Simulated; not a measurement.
# Band edges and screening of II-VI honeycomb layers

How do lattice constant, gap, band edges against the vacuum and out-of-plane screening change with the elements?

**Method.** Plane waves with PAW datasets (the program's set soft_2), PBE with D3(BJ) or D4 dispersion as listed, spin-polarised where a moment is listed. Cell and atoms are relaxed, then single points with 18 Å of vacuum and a dipole correction give the bands along the symmetry path and the vacuum levels; the slope of the dipole p over the fields up to 0.1 V/Å along the normal (atoms held, so electronic screening alone; stronger fields, where run, are left out of the fit) is quoted as p/(ε₀AE), the thickness of a perfect conductor with the same dipole.

The runs side by side:

```
        layer  upper / lower face  dispersion  moment (μB a cell)  a (Å)  gap (eV)  ionisation energy (eV)  affinity (eV)  work function (eV)  vacuum step (eV)  outer atoms apart (Å)  equivalent conductor (Å)
honeycomb MgO                flat          D3                   -   3.29      3.39                    5.54           2.15                   -              0.00                   0.00                      2.40
honeycomb BeS                flat          D3                   -   3.44      4.48                    6.42           1.95                   -              0.00                   0.00                      2.51
honeycomb CdO                flat          D3                   -   3.66      0.81                    5.02           4.22                   -              0.00                   0.00                      2.38
honeycomb ZnS                flat          D3                   -   3.87      2.60                    6.02           3.43                   -              0.00                   0.00                      2.57
honeycomb CdS                flat          D3                   -   4.23      1.66                    5.75           4.08                   -              0.00                   0.00                      2.64
```

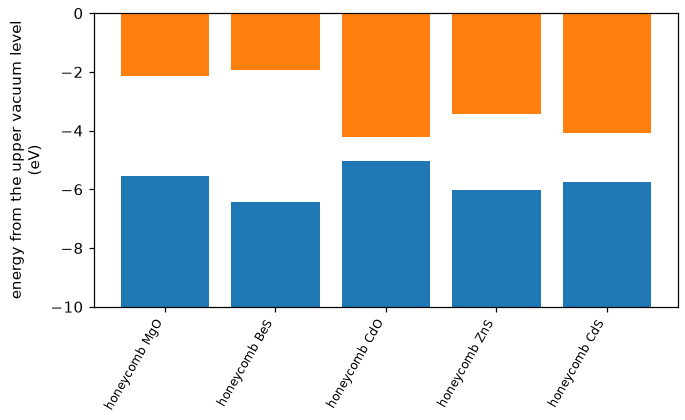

Valence bands (blue) and conduction bands (orange) against the vacuum level above the layer.

**Answer.** The rows are sorted by lattice constant, from 3.29 Å (honeycomb MgO) to 4.23 Å (honeycomb CdS). All of the 5 layers have a gap over 0.05 eV, from 0.81 eV (honeycomb CdO) to 4.48 eV (honeycomb BeS). The equivalent conductor thickness less the distance between the outer atoms runs from +2.4 to +2.6 Å. Ionisation energies run from 5.02 eV (honeycomb CdO) to 6.42 eV (honeycomb BeS).

What the numbers leave out: PBE gaps usually lie under quasiparticle gaps, and spin-orbit coupling and excitons are left out. The layers are built from prototypes, and no phonons were run to test their stability; OH-capped layers and open-shell layers run without spin are not listed. The table is a selection: not every member that was run is listed.

Wall times in the study that this comes from, which may hold more runs than are used here (PBE-D3(BJ), 2 atoms, cutoff 420 eV), on shared hosts:

| run | formula | k-mesh | hardware | runs | wall time |
| --- | --- | --- | --- | --- | --- |
| cell relaxation | MgO; CdS | 12×12×1 | 2 threads of AMD EPYC 9R45 (Zen 5) | 2 | 4.4 to 8.2 s each |
| SCF, bands and DOS | MgO; CdS | 12×12×1 to 18×18×1 | 2 threads of AMD EPYC 9R45 (Zen 5) | 2 | 2 to 2.7 s each |
| SCF and bands | MgO; CdS | 12×12×1 to 18×18×1 | 2 threads of AMD EPYC 9R45 (Zen 5) | 4 | 2.2 to 2.8 s each |
| cell relaxation | BeS | 12×12×1 | 2 threads of Intel Xeon at 2.70GHz | 1 | 13 s |
| SCF, bands and DOS | BeS | 18×18×1 | 2 threads of Intel Xeon at 2.70GHz | 1 | 6.5 s |
| SCF and bands | BeS | 18×18×1 | 2 threads of Intel Xeon at 2.70GHz | 2 | 5.1 to 6.4 s each |
| cell relaxation | CdO | 12×12×1 | 2 threads of Arm Neoverse V1 | 1 | 19 s |
| SCF, bands and DOS | CdO | 18×18×1 | 2 threads of Arm Neoverse V1 | 1 | 10 s |
| SCF and bands | CdO | 18×18×1 | 2 threads of Arm Neoverse V1 | 2 | 11 s each |
| cell relaxation | ZnS | 12×12×1 | 2 threads of Intel Xeon Platinum 8559C (Emerald Rapids) | 1 | 12 s |
| SCF, bands and DOS | ZnS | 12×12×1 | 2 threads of Intel Xeon Platinum 8559C (Emerald Rapids) | 1 | 3.6 s |
| SCF and bands | ZnS | 12×12×1 | 2 threads of Intel Xeon Platinum 8559C (Emerald Rapids) | 2 | 3.5 to 3.8 s each |

[Logs are printed without paths, hosts, clocks, repeated set-up lines and the standing remarks that a program may print on its own settings, such as how far it seeks lower states.]
